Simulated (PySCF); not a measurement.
**C3H3P (SMILES C=CC#P): a chain of runs**

We compute a transition-state search (HF/4-31G), then vibrational wavenumbers, then a reaction path (HF/4-31G), then the energy (HF/4-31G), then a single-point energy (B3LYP-D3(op)/x2c-TZVPall), then a single-point energy of C3H3P. Input form: a Python script.

Program for the calculation: PySCF 2.14.0.

### 1 The molecule

C3H3P has 7 atoms, charge 0, and is taken as a singlet. SMILES: `C=CC#P`. The run starts from this shape.

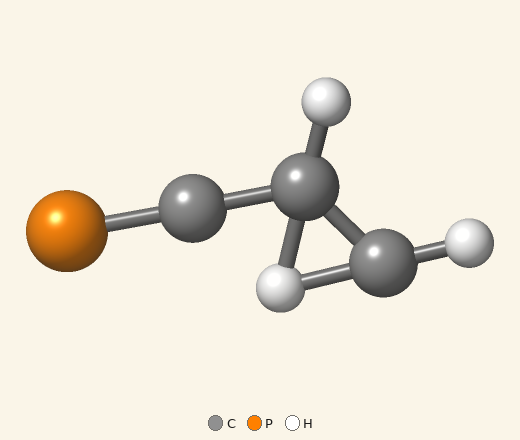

Viewed from a chosen angle; carbon grey, phosphorus orange, hydrogen white.

### 2 A saddle-point search at HF/4-31G (density fitting with cc-pvdz-jkfit) (run 1)

run.py reads:

```python
from pyscf import gto
from pyscf.geomopt.geometric_solver import kernel as optimise

mol = gto.M(
    atom=[
    ('C', (0.147880, 1.080800, 0.115620)),
    ('C', (0.167240, -0.222710, 0.402340)),
    ('C', (-0.313170, -1.213660, -0.453890)),
    ('P', (-0.847950, -2.332790, -1.398550)),
    ('H', (-0.313705, 0.207183, -0.717846)),
    ('H', (0.527160, 1.816180, 0.803440)),
    ('H', (0.570620, -0.571900, 1.347430)),
],
    basis='4-31g',
    charge=0,
    spin=0,
    max_memory=1860,
    verbose=3,
)

mf = mol.RHF()
mf = mf.density_fit(auxbasis='cc-pvdz-jkfit')
converged, mol_eq = optimise(mf, maxsteps=60, transition=True, hessian=True)
print('converged:', converged)
print(mol_eq.tostring())

mf.reset(mol_eq)
mol = mol_eq
mf.kernel()
e_tot = mf.e_tot
print(f'total energy: {e_tot:.8f} hartree')
```

Started as:

```
$ OMP_NUM_THREADS=1 python run.py
```

The program printed:

```text
converged SCF energy = -455.225125603724

[... 81 lines left out ...]
2 Imaginary Frequencies (cm^-1): 1726.972i 924.360i
[... 52 lines left out ...]
converged SCF energy = -455.217065343449
[... 182 lines left out ...]
converged SCF energy = -455.188494305707
[... 181 lines left out ...]
converged SCF energy = -455.190953914512
[... 181 lines left out ...]
converged SCF energy = -455.203653856551
[... 181 lines left out ...]
converged SCF energy = -455.232037046953
[... 182 lines left out ...]
converged SCF energy = -455.245992598213
[... 171 lines left out ...]
Converged! =D
[... 1 line left out ...]
converged: True
C           0.14299767        1.06441347        0.16010355
C           0.23890519       -0.25406867        0.57658670
C          -0.28048297       -1.01060911       -0.46052808
P          -0.78681496       -2.26231079       -1.39208713
H          -0.49116553        0.04164874       -1.09017955
H           0.49488092        1.85805638        0.81844875
H           0.61975182       -0.67402725        1.48620239
converged SCF energy = -455.246069550926
total energy: -455.24606955 hartree
```

Wall time 77 s (1 thread of Intel Xeon at 2.50GHz (Skylake/Cascade Lake), shared host); peak memory 0.27 GiB.

Steps, from the record of the run:

```
step  energy from the first frame kept (eV)  largest force (eV/Å)
   0                                 0.0000                7.6470
   2                                 0.2193                7.3238
   4                                 0.7222                6.0045
   6                                 0.8965                5.0222
   8                                 0.9128                5.0421
  10                                 0.9884                4.9872
  12                                 0.9914                5.0562
  14                                 0.9036                4.9045
  16                                 0.9299                5.0607
  18                                 1.2770                5.3972
  20                                 0.8061                5.2127
  22                                 0.5323                5.3693
  24                                 0.6666                5.0504
  26                                 0.6500                4.7094
  28                                 0.2332                4.1815
  30                                -0.1881                3.0383
  32                                -0.5157                1.1186
  34                                -0.5634                0.3253
  36                                -0.5689                0.1925
  38                                -0.5676                0.1643
  40                                -0.5697                0.0493
  42                                -0.5699                0.0203
  43                                -0.5699                0.0030
```

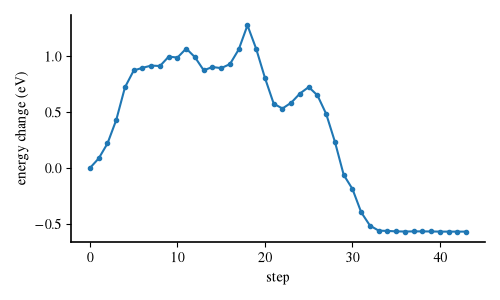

Energy along the run.

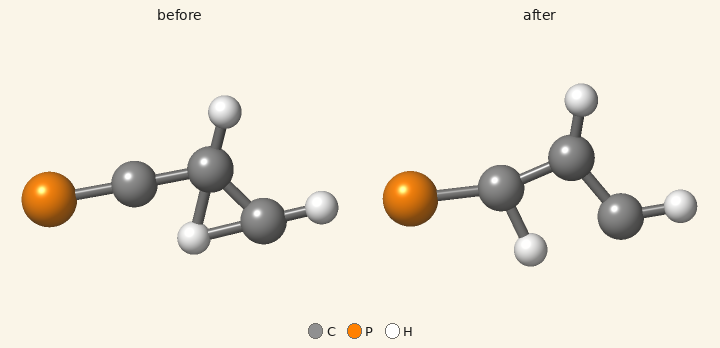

Before and after, at one scale.

After the run. Bond lengths: C1–C2 1.386 Å, C2–C3 1.385 Å, C3–P4 1.640 Å, C3–H5 1.244 Å, C1–H6 1.090 Å, C2–H7 1.072 Å. Angles: C1–C2–C3 105.6°, C2–C3–P4 163.3°, C1–C2–H7 130.7°, C3–C2–H7 123.7°, C2–C1–H6 119.3°, C2–C3–H5 88.9°, P4–C3–H5 107.8°.

### 3 Vibrational wavenumbers at HF/4-31G (density fitting with cc-pvdz-jkfit) (run 2)

run.py reads:

```python
import numpy
from pyscf import gto, symm
from pyscf.hessian import thermo

mol = gto.M(
    atom=[
    ('C', (0.464634, 2.081727, 0.710973)),
    ('C', (0.560541, 0.763245, 1.127456)),
    ('C', (0.041153, 0.006705, 0.090341)),
    ('P', (-0.465179, -1.244997, -0.841218)),
    ('H', (-0.169530, 1.058963, -0.539311)),
    ('H', (0.816517, 2.875370, 1.369318)),
    ('H', (0.941388, 0.343287, 2.037071)),
],
    charge=0,
    spin=0,
    verbose=3,
    basis='4-31g',
    max_memory=1860,
)

mf = mol.RHF()
mf = mf.density_fit(auxbasis='cc-pvdz-jkfit')
mf.kernel()

e_tot = mf.e_tot
print('Final energy', e_tot)
hess = mf.Hessian().kernel()
modes = thermo.harmonic_analysis(mol, hess)
print('frequencies (1/cm)', numpy.round(modes['freq_wavenumber'], 1))
symm.geom.TOLERANCE = 1e-3  # for the symmetry number
th = thermo.thermo(mf, modes['freq_au'], 298.15, 101325)
thermo.dump_thermo(mol, th)
```

Started as:

```
$ OMP_NUM_THREADS=1 python run.py
```

The program printed:

```text
converged SCF energy = -455.246069550888
Final energy -455.24606955088836
frequencies (1/cm) [   0. +1594.4j  268.7   +0.j   270.7   +0.j   634.2   +0.j
  708.5   +0.j   871.2   +0.j  1054.    +0.j  1087.6   +0.j
 1175.7   +0.j  1367.7   +0.j  1491.8   +0.j  1544.6   +0.j
 1942.9   +0.j  3173.1   +0.j  3360.    +0.j ]
temperature 298.1500 [K]
pressure 101325.00 [Pa]
Rotational constants [GHz] 43.81815 2.98135 2.79142
Symmetry number 1
Zero-point energy (ZPE) 0.04317 [Eh]   113350.143 [J/mol]
                           tot       elec      trans        rot        vib
Entropy [J/mol/K]       281.261      0.000    161.737    101.639     17.885
Cv [J/mol/K]             53.728      0.000     12.472     12.472     28.785
Cp [J/mol/K]             62.042      0.000     20.786     12.472     28.785
Internal energy [J/mol]                      3718.434   3718.434 116824.723
Internal energy [Eh]   -455.19874  -455.24607
Enthalpy [J/mol]                             6197.391   3718.434 116824.723
Enthalpy [Eh]          -455.19780
Gibbs free energy [J/mol]                  -42024.560 -26585.167 111492.452
Gibbs free energy [Eh] -455.22974
```

It took 17 s on 1 thread of Intel Xeon at 2.50GHz (Skylake/Cascade Lake), shared host; peak memory 0.26 GiB.

### 4 A reaction path at HF/4-31G (density fitting with cc-pvdz-jkfit, path step 0.1 bohr*amu^0.5) (run 3)

job.py reads:

```python
import numpy
from pyscf import gto, scf
from pyscf.hessian import thermo

mol = gto.Mole()
mol.atom = [
    ('C', (0.142998, 1.064413, 0.160104)),
    ('C', (0.238905, -0.254069, 0.576587)),
    ('C', (-0.280483, -1.010609, -0.460528)),
    ('P', (-0.786815, -2.262311, -1.392087)),
    ('H', (-0.491166, 0.041649, -1.090180)),
    ('H', (0.494881, 1.858056, 0.818449)),
    ('H', (0.619752, -0.674027, 1.486202)),
]
mol.verbose = 3
mol.max_memory = 1860
mol.basis = '4-31g'
mol.build()

mf = scf.RHF(mol)
mf = mf.density_fit(auxbasis='cc-pvdz-jkfit')
mf.kernel()
modes = thermo.harmonic_analysis(mol, mf.Hessian().kernel())
print('lowest modes (1/cm)', numpy.round(modes['freq_wavenumber'][:3], 1))
w = numpy.sqrt(mol.atom_mass_list(isotope_avg=True))[:, None]
mode = modes['norm_mode'][0] * w
mode /= numpy.linalg.norm(mode)
scanner = mf.nuc_grad_method().as_scanner()
x_ts, e_ts, ds = mol.atom_coords() * w, mf.e_tot, 0.1  # mass-weighted, bohr amu^1/2
path = []
for sign in (1, -1):
    x, e_old = x_ts + sign * ds * mode, e_ts
    for k in range(1, 21):
        e, g = scanner(mol.set_geom_(x / w, unit='bohr', inplace=False))
        if e > e_old:
            break
        path.append((sign * k * ds, e, x / w, g))
        d1 = -g / w / numpy.linalg.norm(g / w)
        g2 = scanner(mol.set_geom_((x + 0.5 * ds * d1) / w, unit='bohr', inplace=False))[1] / w  # midpoint rule
        x, e_old = x - ds * g2 / numpy.linalg.norm(g2), e
path.sort(key=lambda p: p[0])
print('s (bohr amu^1/2)   E - E(TS) (kcal/mol)')
for s, e, x, g in path:
    print('%7.2f %10.3f' % (s, (e - e_ts) * 627.5095))
for s, e, x, g in (path[0], path[-1]):
    print('end at s = %.2f' % s)
    print(mol.set_geom_(x, unit='bohr', inplace=False).tostring())
```

Started as:

```
$ OMP_NUM_THREADS=1 python job.py
```

The program printed:

```text
converged SCF energy = -455.246069550889
lowest modes (1/cm) [  0. +1594.4j 268.7   +0.j  270.7   +0.j ]

WARN: Mole.unit (angstrom) is changed to bohr

converged SCF energy = -455.246617761831
--------------- DFRHF_Scanner gradients ---------------
         x                y                z
0 C     0.0020287691     0.0093497437     0.0030386431
1 C    -0.0006801576    -0.0029797973    -0.0009322509
2 C     0.0012424558     0.0111130392     0.0009715876
3 P    -0.0017047600    -0.0063220341    -0.0027943544
4 H    -0.0017733919    -0.0099023472    -0.0024005561
5 H     0.0009502846    -0.0008991799     0.0022426197
6 H    -0.0000632001    -0.0003594243    -0.0001256889
----------------------------------------------

WARN: Mole.unit (angstrom) is changed to bohr

[... 84 lines left out ...]
converged SCF energy = -455.260565407161
[... 97 lines left out ...]
converged SCF energy = -455.293423115177
[... 97 lines left out ...]
converged SCF energy = -455.334837589975
[... 97 lines left out ...]
converged SCF energy = -455.372929865557
[... 97 lines left out ...]
converged SCF energy = -455.399075638036
[... 97 lines left out ...]
converged SCF energy = -455.247465557316
[... 97 lines left out ...]
converged SCF energy = -455.251646745194
[... 97 lines left out ...]
converged SCF energy = -455.252622263483
[... 18 lines left out ...]
WARN: Mole.unit (angstrom) is changed to bohr

C           0.15762261        1.10937238        0.18565802
C           0.23309628       -0.25449651        0.56360613
C          -0.27791551       -0.98377158       -0.45884805
P          -0.78987929       -2.27973549       -1.39621820
H          -0.56776605       -0.20056140       -1.22298789
H           0.54449059        1.80153247        0.93753190
H           0.60526129       -0.69028767        1.45703475
end at s = 2.00

WARN: Mole.unit (angstrom) is changed to bohr

C           0.13123389        1.01471125        0.14165404
C           0.23580806       -0.23885332        0.56726178
C          -0.28426668       -1.09490439       -0.45588142
P          -0.78305732       -2.24859208       -1.38586022
H          -0.31397627        0.95091053       -0.83702246
H           0.42332490        1.90740477        0.65220349
H           0.62081712       -0.63883026        1.48354673
```

Wall time 88 s (1 thread of Intel Xeon at 2.50GHz (Skylake/Cascade Lake), shared host); peak memory 0.26 GiB.

The path in brief:

```
step  energy from the first frame kept (eV)  largest force (eV/Å)
   0                                 0.0000                0.9178
   2                                 0.0518                1.3674
   4                                 0.1026                1.0415
   6                                 0.1709                0.7179
   8                                 0.1939                0.5772
  10                                 0.0472                2.1500
  12                                -0.2863                3.6859
  14                                -0.7856                4.9328
  16                                -1.3927                5.6325
  18                                -2.0440                5.7757
  20                                -2.6795                5.3818
  22                                -3.2432                4.5780
  24                                -3.6945                4.0771
  26                                -4.0283                3.5262
  27                                -4.1581                3.2556
```

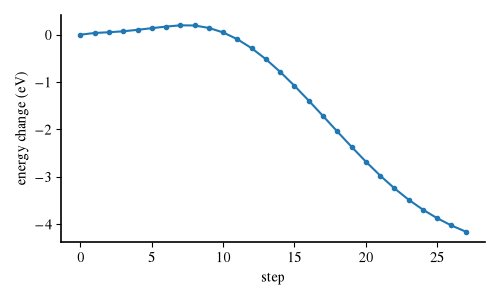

Energy along the run.

### 5 A single-point energy at HF/4-31G (density fitting with cc-pvdz-jkfit) (run 4)

job.py reads:

```python
from pyscf import gto, scf

mol = gto.M(
    atom=[
    ('C', (0.147880, 1.080800, 0.115620)),
    ('C', (0.167240, -0.222710, 0.402340)),
    ('C', (-0.313170, -1.213660, -0.453890)),
    ('P', (-0.847950, -2.332790, -1.398550)),
    ('H', (-0.251790, 1.444080, -0.816400)),
    ('H', (0.527160, 1.816180, 0.803440)),
    ('H', (0.570620, -0.571900, 1.347430)),
],
    max_memory=1860,
    verbose=3,
    basis='4-31g',
)

calc0 = scf.RHF(mol)
calc0 = calc0.density_fit(auxbasis='cc-pvdz-jkfit')
calc0.kernel()

e_tot = calc0.e_tot
print('E(%s) = %.9f' % ('HF', e_tot))
```

Started as:

```
$ OMP_NUM_THREADS=1 python job.py
```

The program printed:

```text
converged SCF energy = -455.431829884648
E(HF) = -455.431829885
```

Run time: 1.9 s. Hardware: 1 thread of Intel Xeon at 2.50GHz (Skylake/Cascade Lake), shared host; peak memory 0.11 GiB.

### 6 The energy at B3LYP-D3(op)/x2c-TZVPall (sfX2C) (run 5)

job.py reads:

```python
from pyscf import gto, dft

mol = gto.M(
    atom=[
    ('C', (0.142998, 1.064413, 0.160104)),
    ('C', (0.238905, -0.254069, 0.576587)),
    ('C', (-0.280483, -1.010609, -0.460528)),
    ('P', (-0.786815, -2.262311, -1.392087)),
    ('H', (-0.491166, 0.041649, -1.090180)),
    ('H', (0.494881, 1.858056, 0.818449)),
    ('H', (0.619752, -0.674027, 1.486202)),
],
    verbose=4,
    charge=0,
    max_memory=1860,
    spin=0,
    basis='x2c-tzvpall',
)

calc0 = dft.RKS(mol, xc='b3lyp')
calc0 = calc0.sfx2c1e()
calc0.disp = 'd3op'
calc0.kernel()

e_tot = calc0.e_tot
print(f'total energy: {e_tot:.8f} hartree')
```

Started as:

```
$ OMP_NUM_THREADS=1 python job.py
```

The program printed:

```text
PySCF version 2.14.0

[... 87 lines left out ...]
converged SCF energy = -458.204869251385
total energy: -458.20486925 hartree
```

Run time: 54 s. Hardware: 1 thread of Intel Xeon at 2.50GHz (Skylake/Cascade Lake), shared host; peak memory 0.97 GiB.

### 7 A single-point energy at B3LYP-D3(op)/x2c-TZVPall (sfX2C) (run 6)

job.py reads:

```python
from pyscf import gto, dft

mol = gto.M(
    atom=[
    ('C', (0.147880, 1.080800, 0.115620)),
    ('C', (0.167240, -0.222710, 0.402340)),
    ('C', (-0.313170, -1.213660, -0.453890)),
    ('P', (-0.847950, -2.332790, -1.398550)),
    ('H', (-0.251790, 1.444080, -0.816400)),
    ('H', (0.527160, 1.816180, 0.803440)),
    ('H', (0.570620, -0.571900, 1.347430)),
],
    verbose=4,
    symmetry=True,
    spin=0,
    charge=0,
    basis='x2c-tzvpall',
    max_memory=1860,
)

mf = dft.RKS(mol, xc='b3lyp')
mf = mf.x2c()
mf.disp = 'd3op'
mf.kernel()

e_final = mf.e_tot
print('E = %.10f Eh' % e_final)
```

Started as:

```
$ OMP_NUM_THREADS=1 python job.py
```

The program printed:

```text
PySCF version 2.14.0

[... 87 lines left out ...]
converged SCF energy = -458.353119827637
E = -458.3531198276 Eh
```

Wall time 50 s (1 thread of Intel Xeon at 2.50GHz (Skylake/Cascade Lake), shared host); peak memory 0.97 GiB.

### 8 Results

| quantity | value |
| --- | --- |
| run 1, HF/4-31G: total energy at the end | -455.24607 Eh |
| run 1, HF/4-31G: dipole moment | 1.94 D |
| run 1, HF/4-31G: HOMO energy | -8.50 eV |
| run 1, HF/4-31G: LUMO energy | -0.11 eV |
| run 1, HF/4-31G: HOMO–LUMO gap | 8.39 eV |
| run 2, HF/4-31G: lowest harmonic wavenumber | 1594i cm⁻¹ (imaginary) |
| run 2, HF/4-31G: highest harmonic wavenumber | 3360 cm⁻¹ |
| run 3, HF/4-31G: energy at the saddle point | -455.24607 Eh |
| run 4, HF/4-31G: total energy | -455.43183 Eh |
| run 4, HF/4-31G: dipole moment | 1.68 D |
| run 4, HF/4-31G: HOMO energy | -8.67 eV |
| run 4, HF/4-31G: LUMO energy | 1.92 eV |
| run 4, HF/4-31G: HOMO–LUMO gap | 10.59 eV |
| run 5, B3LYP-D3(op)/x2c-TZVPall: total energy | -458.20487 Eh |
| run 5, B3LYP-D3(op)/x2c-TZVPall: dipole moment | 1.33 D |
| run 5, B3LYP-D3(op)/x2c-TZVPall: HOMO energy | -6.37 eV |
| run 5, B3LYP-D3(op)/x2c-TZVPall: LUMO energy | -3.75 eV |
| run 5, B3LYP-D3(op)/x2c-TZVPall: HOMO–LUMO gap | 2.62 eV |
| run 5, B3LYP-D3(op)/x2c-TZVPall: dispersion energy | -10.69 kJ/mol |
| run 6, B3LYP-D3(op)/x2c-TZVPall: total energy | -458.35312 Eh |
| run 6, B3LYP-D3(op)/x2c-TZVPall: dipole moment | 1.29 D |
| run 6, B3LYP-D3(op)/x2c-TZVPall: HOMO energy | -6.74 eV |
| run 6, B3LYP-D3(op)/x2c-TZVPall: LUMO energy | -2.20 eV |
| run 6, B3LYP-D3(op)/x2c-TZVPall: HOMO–LUMO gap | 4.54 eV |
| run 6, B3LYP-D3(op)/x2c-TZVPall: dispersion energy | -10.43 kJ/mol |

What this shows: 1 mode is imaginary (lowest 1594i cm⁻¹): a first-order saddle point. Mulliken charges (run 2, HF/4-31G) run from -0.66 on C3 to +0.57 on P4. Mulliken charges (run 4, HF/4-31G) run from -0.54 on C3 to +0.49 on P4. Mulliken charges (run 6, B3LYP-D3(op)/x2c-TZVPall) run from -0.22 on C1 to +0.13 on H7.
